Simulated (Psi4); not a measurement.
**CH4ClGa: single-point calculation (part 1 of 2)**

- system: CH4ClGa
- method: B3LYP/def2-TZVP, UKS, dispersion D3(BJ) (Psi4 1.11)

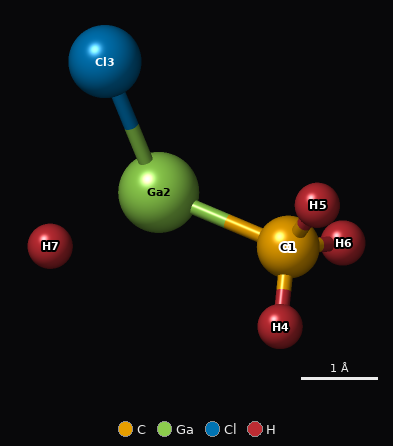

Figure 1. The structure (ball-and-stick view, seen at a tilt; atoms are numbered from 1 in the order of the input). Sticks mark near contacts. Bond lengths as drawn: Cl–Ga 2.16 Å, C–Ga 1.95 Å and C–H 1.09 Å.

## Results in brief

| quantity | value |
| --- | --- |
| outcome | converged |
| total energy | −2425.666195 hartree |
| dispersion energy | −0.008947 hartree |
| basis functions | 140 |
| HOMO | −7.21 eV |
| LUMO | −2.21 eV |
| dipole moment | 2.86 D |
| hardware | 1 thread of AMD EPYC (Zen 3), 128 GiB of memory available, shared host |
| wall time | 39 s |
| peak memory | 0.76 GiB |

## Input file (run.py)
```python
import psi4

psi4.set_memory(1600000000)
psi4.set_num_threads(1)
psi4.core.set_output_file('run.log', False)

mol = psi4.geometry("""
C     -1.367029     0.661653     0.244320
Ga     0.209771    -0.464747     0.480720
Cl     0.228471    -1.721447     2.237820
H     -1.072429     1.710553     0.161220
H     -2.054829     0.546953     1.081320
H     -1.882429     0.392053    -0.680980
H      2.119300    -0.684800    -0.854300
symmetry c1
""")

psi4.set_options({
    'basis': 'def2-TZVP',
    'reference': 'uks',
    'guess_mix': True,
})

psi4.set_options({'reference': 'uhf', 'stability_analysis': 'follow', 'max_attempts': 5})
psi4.energy("scf")
psi4.set_options({'reference': 'uks', 'stability_analysis': 'none', 'guess': 'read', 'guess_mix': False})

e_tot = psi4.energy("B3LYP-D3(BJ)", molecule=mol)
print(f'B3LYP-D3(BJ) energy: {e_tot:.10f} Eh')
for k, v in sorted(psi4.core.scalar_variables().items()):
    print(f'{k:45s} {v:18.10f}')
```

Run as:
```bash
python run.py
```

## The program's output
```
=> Loading Basis Set <=

    Name: DEF2-TZVP
    Role: ORBITAL
    Keyword: BASIS

         ---------------------------------------------------------
                                   SCF
                              UHF Reference
                        1 Threads,   1525 MiB Core
         ---------------------------------------------------------

  ==> Geometry <==

    Molecular point group: c1
    Full point group: C1

    Geometry (in Angstrom), charge = 0, multiplicity = 1:

       Center              X                  Y                   Z               Mass
    ------------   -----------------  -----------------  -----------------  -----------------
         C           -1.393133514391     1.347994565565    -0.706474399245    12.000000000000
         GA           0.183666485609     0.221594565565    -0.470074399245    68.925573500000
         CL           0.202366485609    -1.035105434435     1.287025600755    34.968852682000
         H           -1.098533514391     2.396894565565    -0.789574399245     1.007825032230
         H           -2.080933514391     1.233294565565     0.130525600755     1.007825032230
         H           -1.908533514391     1.078394565565    -1.631774399245     1.007825032230
         H            2.093195485609     0.001541565565    -1.805094399245     1.007825032230

  Running in c1 symmetry.

  Rotational constants: A =      0.42141  B =      0.10590  C =      0.08598 [cm^-1]
  Rotational constants: A =  12633.47884  B =   3174.83065  C =   2577.69962 [MHz]
  Nuclear repulsion =  241.406764872694623

  Charge       = 0
  Multiplicity = 1
  Electrons    = 58
  Nalpha       = 29
  Nbeta        = 29

  ==> Algorithm <==

  SCF Algorithm Type is DF.
  DIIS enabled.
  MOM disabled.
  Fractional occupation disabled.
  Guess Type is SAD.
  Energy threshold   = 1.00e-06
  Density threshold  = 1.00e-06
  Integral threshold = 1.00e-12

  ==> Primary Basis <==

  Basis Set: DEF2-TZVP
    Blend: DEF2-TZVP
    Number of shells: 56
    Number of basis functions: 140
    Number of Cartesian functions: 157
    Spherical Harmonics?: true
    Max angular momentum: 3

   => Loading Basis Set <=

    Name: (DEF2-TZVP AUX)
    Role: JKFIT
    Keyword: DF_BASIS_SCF

  ==> Integral Setup <==

  DFHelper Memory: AOs need 0.084 GiB; user supplied 1.118 GiB.
  SCF_SUBTYPE=INCORE selected. In-core MEM_DF algorithm will be used.
  Using in-core AOs.

  ==> MemDFJK: Density-Fitted J/K Matrices <==

    J tasked:                   Yes
    K tasked:                   Yes
    wK tasked:                   No
    Memory [MiB]:              1144
    Algorithm:                 Core
    Schwarz Cutoff:           1E-12
    Mask sparsity (%):       3.3469
    Fitting Condition:        1E-10

   => Auxiliary Basis Set <=

  Basis Set: (DEF2-TZVP AUX)
    Blend: DEF2-UNIVERSAL-JKFIT
    Number of shells: 147
    Number of basis functions: 541
    Number of Cartesian functions: 695
    Spherical Harmonics?: true
    Max angular momentum: 5

  Minimum eigenvalue in the overlap matrix is 1.4357645874E-03.
  Reciprocal condition number of the overlap matrix is 2.0805741991E-04.
    Using symmetric orthogonalization.

  ==> Pre-Iterations <==

  SCF Guess: Superposition of Atomic Densities via on-the-fly atomic UHF (no occupation information).

   -------------------------
    Irrep   Nso     Nmo
   -------------------------
     A        140     140
   -------------------------
    Total     140     140
   -------------------------

  ==> Iterations <==

                           Total Energy        Delta E     RMS |[F,P]|

   @DF-UHF iter SAD: -2418.29160092545089   -2.41829e+03   0.00000e+00
  Mixing beta HOMO/LUMO orbitals (29,30)
   @DF-UHF iter   1: -2421.12265642087004   -2.83106e+00   2.15182e-02 DIIS/ADIIS
   @DF-UHF iter   2: -2418.23545032542779    2.88721e+00   3.66743e-02 DIIS/ADIIS
   @DF-UHF iter   3: -2419.32662938395788   -1.09118e+00   2.96502e-02 DIIS/ADIIS
   @DF-UHF iter   4: -2422.90861021124829   -3.58198e+00   2.67189e-03 DIIS/ADIIS
   @DF-UHF iter   5: -2422.95302715532262   -4.44169e-02   8.01308e-04 DIIS/ADIIS
   @DF-UHF iter   6: -2422.95964752794498   -6.62037e-03   1.75132e-04 DIIS/ADIIS
   @DF-UHF iter   7: -2422.96028570944418   -6.38181e-04   5.19059e-05 DIIS
   @DF-UHF iter   8: -2422.96036080708609   -7.50976e-05   2.10476e-05 DIIS
   @DF-UHF iter   9: -2422.96037656156341   -1.57545e-05   1.23175e-05 DIIS
   @DF-UHF iter  10: -2422.96038452158382   -7.96002e-06   6.67052e-06 DIIS
   @DF-UHF iter  11: -2422.96038762337139   -3.10179e-06   2.71409e-06 DIIS
   @DF-UHF iter  12: -2422.96038820407239   -5.80701e-07   1.67429e-06 DIIS
   @DF-UHF iter  13: -2422.96038847115415   -2.67082e-07   1.55059e-06 DIIS
   @DF-UHF iter  14: -2422.96038863179319   -1.60639e-07   1.59267e-06 DIIS
   @DF-UHF iter  15: -2422.96038809600896    5.35784e-07   1.34009e-06 DIIS
   @DF-UHF iter  16: -2422.96038719019725    9.05812e-07   6.22149e-07 DIIS
  Energy and wave function converged.

    Negative totally symmetric eigenvalue detected: -0.027645
    Wavefunction unstable!
    Lowest UHF->UHF stability eigenvalues:
       A -0.027645

    Rotating orbitals by 0.5 * pi / 2 radians along unstable eigenvector.
    Running SCF again with the rotated orbitals.
   @DF-UHF iter  17: -2422.68498185277849   -2.42268e+03   1.88903e-03 DIIS/ADIIS
   @DF-UHF iter  18: -2422.90285884553896   -2.17877e-01   1.01771e-03 DIIS/ADIIS
   @DF-UHF iter  19: -2422.94322459826526   -4.03658e-02   6.20303e-04 DIIS/ADIIS
   @DF-UHF iter  20: -2422.95425427629698   -1.10297e-02   2.57578e-04 DIIS/ADIIS
   @DF-UHF iter  21: -2422.95898755952612   -4.73328e-03   1.52227e-04 DIIS/ADIIS
   @DF-UHF iter  22: -2422.96111478383636   -2.12722e-03   8.81293e-05 DIIS
   @DF-UHF iter  23: -2422.96213301720945   -1.01823e-03   3.68665e-05 DIIS
   @DF-UHF iter  24: -2422.96230985609509   -1.76839e-04   1.50850e-05 DIIS
   @DF-UHF iter  25: -2422.96234088768551   -3.10316e-05   6.69971e-06 DIIS
   @DF-UHF iter  26: -2422.96234816160450   -7.27392e-06   2.48798e-06 DIIS
   @DF-UHF iter  27: -2422.96234914892830   -9.87324e-07   7.84115e-07 DIIS
    Wavefunction stable under totally symmetric rotations.
    Lowest totally symmetric eigenvalue: 0.050302
    Lowest UHF->UHF stability eigenvalues:
       A 0.050302

    Stability analysis over.

  ==> Post-Iterations <==

   @Spin Contamination Metric:   2.624752851E-01
   @S^2 Expected:                0.000000000E+00
   @S^2 Observed:                2.624752851E-01
   @S   Expected:                0.000000000E+00
   @S   Observed:                0.000000000E+00

    Orbital Energies [Eh]
    ---------------------

    Alpha Occupied:

       1A   -378.861332     2A   -104.812050     3A    -48.210749
       4A    -42.539755     5A    -42.537812     6A    -42.536326
       7A    -11.237383     8A    -10.541031     9A     -8.008250
      10A     -8.006606    11A     -8.006591    12A     -6.439842
      13A     -4.535111    14A     -4.530947    15A     -4.528182
      16A     -1.249591    17A     -1.245208    18A     -1.242181
      19A     -1.241861    20A     -1.238504    21A     -1.063745
      22A     -0.955655    23A     -0.583445    24A     -0.576964
      25A     -0.575355    26A     -0.475063    27A     -0.459031
      28A     -0.452078    29A     -0.337291

    Alpha Virtual:

      30A      0.041044    31A      0.068611    32A      0.122880
      33A      0.146354    34A      0.197490    35A      0.204383
      36A      0.240155    37A      0.261856    38A      0.277660
      39A      0.308600    40A      0.314399    41A      0.326022
      42A      0.358285    43A      0.361028    44A      0.378750
      45A      0.391922    46A      0.394000    47A      0.432684
      48A      0.477771    49A      0.524885    50A      0.534840
      51A      0.575091    52A      0.591942    53A      0.597539
      54A      0.614225    55A      0.637166    56A      0.665517
      57A      0.716663    58A      0.740379    59A      0.768930
      60A      0.783182    61A      0.837979    62A      0.886134
      63A      0.961322    64A      0.980736    65A      1.023809
      66A      1.040936    67A      1.068782    68A      1.076238
      69A      1.118903    70A      1.182296    71A      1.208136
      72A      1.212738    73A      1.234763    74A      1.286136
      75A      1.327134    76A      1.394473    77A      1.411166
      78A      1.448242    79A      1.491119    80A      1.723877
      81A      1.783477    82A      1.810850    83A      1.812429
      84A      1.835760    85A      1.862453    86A      2.018875
      87A      2.078091    88A      2.129878    89A      2.149642
      90A      2.203837    91A      2.227918    92A      2.231317
      93A      2.242169    94A      2.263741    95A      2.335619
      96A      2.401161    97A      2.416539    98A      2.426773
      99A      2.427144   100A      2.456992   101A      2.487399
     102A      2.512204   103A      2.555511   104A      2.570904
     105A      2.595456   106A      2.601919   107A      2.611983
     108A      2.635693   109A      2.669295   110A      2.679831
     111A      2.715489   112A      2.758871   113A      2.829291
     114A      2.850293   115A      2.859826   116A      2.885691
     117A      2.937860   118A      3.124736   119A      3.141290
     120A      3.405169   121A      3.475180   122A      3.587620
     123A      3.612500   124A      3.648729   125A      3.653474
     126A      3.735016   127A      3.807630   128A      3.890406
     129A      3.909355   130A      4.010687   131A      4.580462
     132A      4.594037   133A      4.724318   134A      4.767029
     135A      5.927299   136A     11.515813   137A     11.541907
     138A     11.822261   139A     23.259688   140A     25.663749

    Beta Occupied:

       1A   -378.860366     2A   -104.811504     3A    -48.210174
       4A    -42.539779     5A    -42.537138     6A    -42.535698
       7A    -11.234165     8A    -10.540476     9A     -8.006797
      10A     -8.006382    11A     -8.005680    12A     -6.437501
      13A     -4.534458    14A     -4.529510    15A     -4.525917
      16A     -1.248963    17A     -1.244704    18A     -1.241213
      19A     -1.240790    20A     -1.236969    21A     -1.059605
      22A     -0.947243    23A     -0.579523    24A     -0.573560
      25A     -0.562050    26A     -0.464115    27A     -0.458617
      28A     -0.448620    29A     -0.412440

    Beta Virtual:

      30A      0.051745    31A      0.054652    32A      0.129503
      33A      0.149091    34A      0.198675    35A      0.205592
      36A      0.238892    37A      0.269792    38A      0.283041
      39A      0.315789    40A      0.316887    41A      0.329564
      42A      0.363392    43A      0.366215    44A      0.371775
      45A      0.395054    46A      0.395983    47A      0.437618
      48A      0.464876    49A      0.516541    50A      0.536344
      51A      0.579274    52A      0.587966    53A      0.598154
      54A      0.617406    55A      0.639734    56A      0.667369
      57A      0.716651    58A      0.742261    59A      0.771918
      60A      0.783621    61A      0.844227    62A      0.889454
      63A      0.964496    64A      0.984083    65A      1.033585
      66A      1.049611    67A      1.083771    68A      1.084983
      69A      1.122933    70A      1.185683    71A      1.212594
      72A      1.217553    73A      1.242280    74A      1.288035
      75A      1.330419    76A      1.401318    77A      1.416164
      78A      1.451337    79A      1.494207    80A      1.724753
      81A      1.750636    82A      1.766721    83A      1.783660
      84A      1.837247    85A      1.850638    86A      1.990080
      87A      2.072621    88A      2.130461    89A      2.150027
      90A      2.205144    91A      2.228908    92A      2.232703
      93A      2.242156    94A      2.265072    95A      2.336159
      96A      2.403582    97A      2.418117    98A      2.427279
      99A      2.427589   100A      2.458926   101A      2.489842
     102A      2.513684   103A      2.548099   104A      2.573936
     105A      2.596550   106A      2.602740   107A      2.614033
     108A      2.639364   109A      2.670087   110A      2.676951
     111A      2.715259   112A      2.730086   113A      2.830664
     114A      2.852079   115A      2.862934   116A      2.888456
     117A      2.933307   118A      3.126770   119A      3.143941
     120A      3.410156   121A      3.479213   122A      3.590489
     123A      3.618427   124A      3.650374   125A      3.656624
     126A      3.737674   127A      3.814450   128A      3.893523
     129A      3.912002   130A      4.017427   131A      4.582170
     132A      4.595255   133A      4.725796   134A      4.768552
     135A      5.928922   136A     11.515989   137A     11.542713
     138A     11.823536   139A     23.262050   140A     25.664486

    Final Occupation by Irrep:
              A
    DOCC [    29 ]
    SOCC [     0 ]
    NA   [    29 ]
    NB   [    29 ]

  @DF-UHF Final Energy: -2422.96234914892830

   => Energetics <=

    Nuclear Repulsion Energy =            241.4067648726946231
    One-Electron Energy =               -3854.6781870808586064
    Two-Electron Energy =                1190.3090730592357431
    Total Energy =                      -2422.9623491489282969

  UHF NO Occupations:
  HONO-2 :   27  A 1.9998713
  HONO-1 :   28  A 1.9990951
  HONO-0 :   29  A 1.8601580
  LUNO+0 :   30  A 0.1398420
  LUNO+1 :   31  A 0.0009049
  LUNO+2 :   32  A 0.0001287
  LUNO+3 :   33  A 0.0000504

Computation Completed

Properties will be evaluated at   0.000000,   0.000000,   0.000000 [a0]

Properties computed using the SCF density matrix

 Multipole Moments:

 ------------------------------------------------------------------------------------
     Multipole            Electronic (a.u.)      Nuclear  (a.u.)        Total (a.u.)
 ------------------------------------------------------------------------------------

 L = 1.  Multiply by 2.5417464519 to convert [e a0] to [Debye]
 Dipole X            :          3.5137212           -4.1946531           -0.6809319
 Dipole Y            :         -3.1854743            3.9131160            0.7276416
 Dipole Z            :          1.5005375           -1.9419490           -0.4414115
 Magnitude           :                                                    1.0899425

 ------------------------------------------------------------------------------------

	total time  =         20 seconds =       0.33 minutes

   => Loading Basis Set <=

    Name: DEF2-TZVP
    Role: ORBITAL
    Keyword: BASIS

   => B3LYP-D3(BJ): Empirical Dispersion <=

        s6 =       1.000000
        s8 =       1.988900
        a1 =       0.398100
        a2 =       4.421100
```
